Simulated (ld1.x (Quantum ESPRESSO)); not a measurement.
**A TM potential for mercury, from input to tests**

Task: generate the file, and judge it by its errors in other configurations, its logarithmic derivatives, its ghosts and its cutoff.

The numbers are computed with ld1.x (Quantum ESPRESSO) 7.5 (LDA (PW92), scalar-relativistic, spin-unpolarised reference atom).

**1. Starting point**

Typed settings, in words:

- element: mercury (Hg, Z = 80)
- type: norm-conserving Troullier–Martins (Kleinman–Bylander form)
- frozen core: [Kr] 4d10 4f14
- valence charge: 20
- reference configuration: 5s2 5p6 5d10 6s2 6p0
- partial waves: 5s (bound): rc 1.55 bohr; 5d (bound): rc 2.05 bohr; 5p (bound): rc 1.00 bohr
- occupied shells without a wave: 6s
- local potential: the p channel
- core correction: Bessel-smoothed model core, default radius (core density twice the valence density)

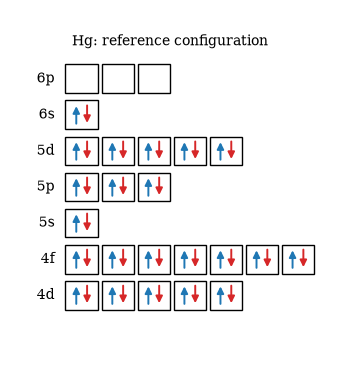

The outer shells as boxes. The arrows follow Hund's rule for the drawing; the calculation itself is spin-unpolarised.

An earlier all-electron run gives the scale for the radii.

All-electron outer shells of the reference configuration (LDA (PW92), scalar-relativistic, ld1.x):

| shell | level (eV) | outermost node (bohr) | outermost maximum (bohr) |
| --- | --- | --- | --- |
| 4d | -348.68 | 0.20 | 0.40 |
| 5s | -118.56 | 0.47 | 0.82 |
| 4f | -96.33 | – | 0.37 |
| 5p | -66.76 | 0.51 | 0.92 |
| 5d | -10.07 | 0.55 | 1.17 |
| 6s | -7.13 | 1.08 | 2.21 |
| 6p | -1.18 | 1.27 | 3.26 |

**2. Generation**

Hg.in reads:

```
 &input
   title='Hg', zed=80., rel=1, dft='PW', iswitch=3,
   config='[Xe] 4f14 5d10 6s2 6p0',
   nld=3, rlderiv=2.25, eminld=-11.0, emaxld=5.0, deld=0.04
 /
 &inputp
   pseudotype=2, tm=.true., lloc=1,
   nlcc=.true., new_core_ps=.true.,
   file_pseudopw='Hg.UPF', file_wfcaegen='ae.wfc', file_wfcncgen='nc.wfc', file_beta='beta', file_chi='chi'
 /
3
5S  1  0   2.00   0.00  1.55  1.55  0.0
5D  3  2  10.00   0.00  2.05  2.05  0.0
5P  2  1   6.00   0.00  1.00  1.00  0.0
 &test
   configts(1)='5s2 5p6 5d10 6s2 6p0'
 /
```

On the command line:

```bash
$ ld1.x < Hg.in > Hg.out
```

The output, Hg.out (without the banner and most projector matrices):

```text
     Program LD1 v.7.5
     --------------------------- All-electron run ----------------------------

     Hg
     scalar relativistic calculation

     atomic number is 80.00
     dft =PW   lsd =0 sic =0 latt =0  beta=0.20 tr2=1.0E-14
     Exchange-correlation= PW
                           (   1   4   0   0   0   0   0)
     mesh =1279 r(mesh) =  98.78773 a.u. xmin = -7.00 dx = 0.01250
     1 Ry =  13.60569312 eV, c = 137.03599908

     n l     nl                  e(Ry)          e(Ha)          e(eV)
     1 0     1S 1( 2.00)     -6109.3419     -3054.6709    -83121.8307
     2 0     2S 1( 2.00)     -1082.8636      -541.4318    -14733.1098
     2 1     2P 1( 6.00)      -934.0125      -467.0063    -12707.8875
     3 0     3S 1( 2.00)      -256.9416      -128.4708     -3495.8682
     3 1     3P 1( 6.00)      -213.9488      -106.9744     -2910.9215
     4 0     4S 1( 2.00)       -56.4431       -28.2215      -767.9468
     4 1     4P 1( 6.00)       -42.3458       -21.1729      -576.1441
     3 2     3D 1(10.00)      -168.6771       -84.3386     -2294.9695
     5 0     5S 1( 2.00)        -8.7139        -4.3570      -118.5589
     5 1     5P 1( 6.00)        -4.9068        -2.4534       -66.7605
     4 2     4D 1(10.00)       -25.6277       -12.8139      -348.6826
     4 3     4F 1(14.00)        -7.0798        -3.5399       -96.3250
     5 2     5D 1(10.00)        -0.7401        -0.3700       -10.0691
     6 0     6S 1( 2.00)        -0.5239        -0.2620        -7.1283
     6 1     6P 1( 0.00)        -0.0870        -0.0435        -1.1835

     final scf error:  6.2E-15 reached in  37 iterations

     Etot =  -39223.948284 Ry,  -19611.974142 Ha, -533669.003419 eV

     Ekin =   44033.233741 Ry,   22016.616871 Ha,  599102.665495 eV
     Encl =  -97747.019435 Ry,  -48873.509717 Ha,-1329915.950119 eV
     Eh   =   15209.060212 Ry,    7604.530106 Ha,  206929.805929 eV
     Exc  =    -719.222802 Ry,    -359.611401 Ha,   -9785.524725 eV

     normalization and overlap integrals

     s(1S/1S) =  1.000000  <r> =   0.0166  <r2> =    0.0004  r(max) =   0.0102
     s(2S/2S) =  1.000000  <r> =   0.0700  <r2> =    0.0058  r(max) =   0.0589
     s(2P/2P) =  1.000000  <r> =   0.0633  <r2> =    0.0049  r(max) =   0.0488
     s(3S/3S) =  1.000000  <r> =   0.1808  <r2> =    0.0374  r(max) =   0.1662
     s(3P/3P) =  1.000000  <r> =   0.1822  <r2> =    0.0385  r(max) =   0.1662
     s(4S/4S) =  1.000000  <r> =   0.3995  <r2> =    0.1801  r(max) =   0.3746
     s(4P/4P) =  1.000000  <r> =   0.4258  <r2> =    0.2060  r(max) =   0.3938
     s(3D/3D) =  1.000000  <r> =   0.1651  <r2> =    0.0319  r(max) =   0.1361
     s(5S/5S) =  1.000000  <r> =   0.9003  <r2> =    0.9094  r(max) =   0.8232
     s(5P/5P) =  1.000000  <r> =   1.0386  <r2> =    1.2205  r(max) =   0.9212
     s(4D/4D) =  1.000000  <r> =   0.4492  <r2> =    0.2331  r(max) =   0.4037
     s(4F/4F) =  1.000000  <r> =   0.4826  <r2> =    0.2811  r(max) =   0.3653
     s(5D/5D) =  1.000000  <r> =   1.5013  <r2> =    2.6962  r(max) =   1.1682
     s(6S/6S) =  1.000000  <r> =   2.6781  <r2> =    8.2411  r(max) =   2.2100
     s(6P/6P) =  1.000000  <r> =   4.3611  <r2> =   22.8725  r(max) =   3.2559

     ------------------------ End of All-electron run ------------------------

     --------------------- Generating NC pseudopotential ---------------------

      Generating local pot.: lloc=1, matching radius rcloc =   1.0000

      Computing core charge for nlcc:

       r > 0.72 : true rho core
      Core charge pseudized with two Bessel functions
      Integrated core pseudo-charge :  34.35

      Wfc   5S  rcut= 1.557  Using Troullier-Martins method

      Wfc   5D  rcut= 2.050  Using Troullier-Martins method

     ------------------- End of pseudopotential generation -------------------

     [... the all-electron block is printed once more ...]


     Computing logarithmic derivative in   2.25183

       Warning: n=1, l=0 expected 0 nodes, found 1
       Setting wfc to zero for this iteration
       (This warning will only be printed once per wavefunction)

     Computing logarithmic derivative in   2.25183
     Computing the partial wave expansion
     R is outside the sphere for l=    0 j= 0.00
       no projector for channel:   1
     R is outside the sphere for l=    2 j= 0.00

     ---------------------- Testing the pseudopotential ----------------------

     Hg
     scalar relativistic calculation

     atomic number is 80.00   valence charge is 20.00
     dft =PW   lsd =0 sic =0 latt =0  beta=0.20 tr2=1.0E-14
     mesh =1279 r(mesh) =  98.78773 xmin = -7.00 dx = 0.01250

     n l     nl             e AE (Ry)        e PS (Ry)    De AE-PS (Ry)
     1 0     5S   1( 2.00)       -8.71392       -8.71391       -0.00001
     2 1     5P   1( 6.00)       -4.90681       -4.90693        0.00012
     3 2     5D   1(10.00)       -0.74006       -0.74006        0.00000
     2 0     6S   1( 2.00)       -0.52392       -0.62276        0.09884  !
     3 1     6P   1( 0.00)       -0.08699       -0.08844        0.00145

     eps = 1.5E-15  iter = 19

     Etot =  -39223.948284 Ry,  -19611.974142 Ha, -533669.003419 eV
     Etotps =  -465.286886 Ry,    -232.643443 Ha,   -6330.550580 eV

     Ekin =      95.533519 Ry,      47.766759 Ha,    1299.799741 eV
     Encl =    -635.287973 Ry,    -317.643987 Ha,   -8643.533210 eV
     Ehrt =     264.586243 Ry,     132.293121 Ha,    3599.879223 eV
     Ecxc =    -188.443740 Ry,     -94.221870 Ha,   -2563.907695 eV
     (Ecc =    -151.148999 Ry,     -75.574499 Ha,   -2056.486890 eV)
     Epseu=      -1.674934 Ry,      -0.837467 Ha,     -22.788639 eV

     ---------------------- End of pseudopotential test ----------------------
```

It took 2.6 s on 1 thread of Neoverse-V1, shared host. (Generation and the later configuration tests together.)

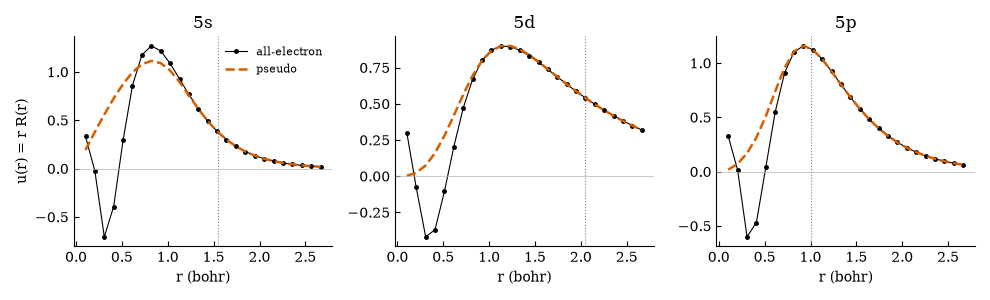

Bound waves of the atom and their pseudo partners (5s, 5d, 5p), with the matching radii dotted. The curves join 26 sampled radii, too few to resolve the innermost nodes.

(Part 1 of 2 ends here.)
